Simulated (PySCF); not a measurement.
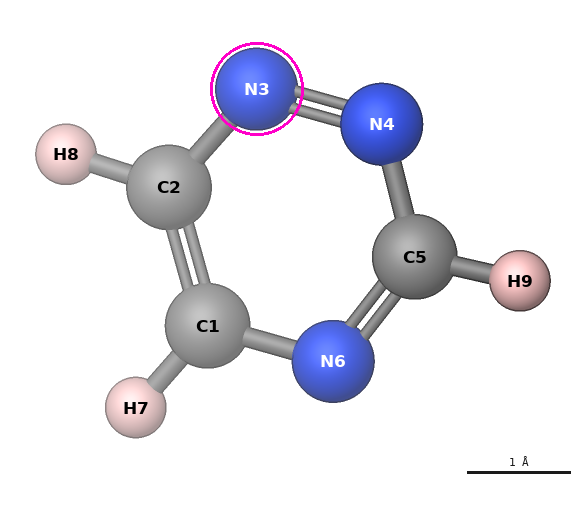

Orthographic view. Atoms fade into the background with distance from the viewer. The geometry was computed by an optimisation with PBE0-D3(BJ)/def2-SVP. No frequency run is at hand to confirm it as a minimum.

Q: Which atoms are bonded to the circled atom?

A: The circled atom is N3; it is bonded to C2, N4.

Q: Which two atoms are farthest apart in space?

A: H8 and H9, 4.77 Å.

Q: What is the shortest path along bonds from the circled atom to H9?

A: N3–N4–C5–H9, 3 bonds; through space the two are 3.24 Å apart.

Cost: the PBE0-D3(BJ)/def2-SVP geometry optimisation behind this (9 atoms in its input) needed 14 s on one thread of Intel Xeon 6975P-C, with a peak memory of 0.4 GiB. The host was shared with other jobs, which can slow a run.
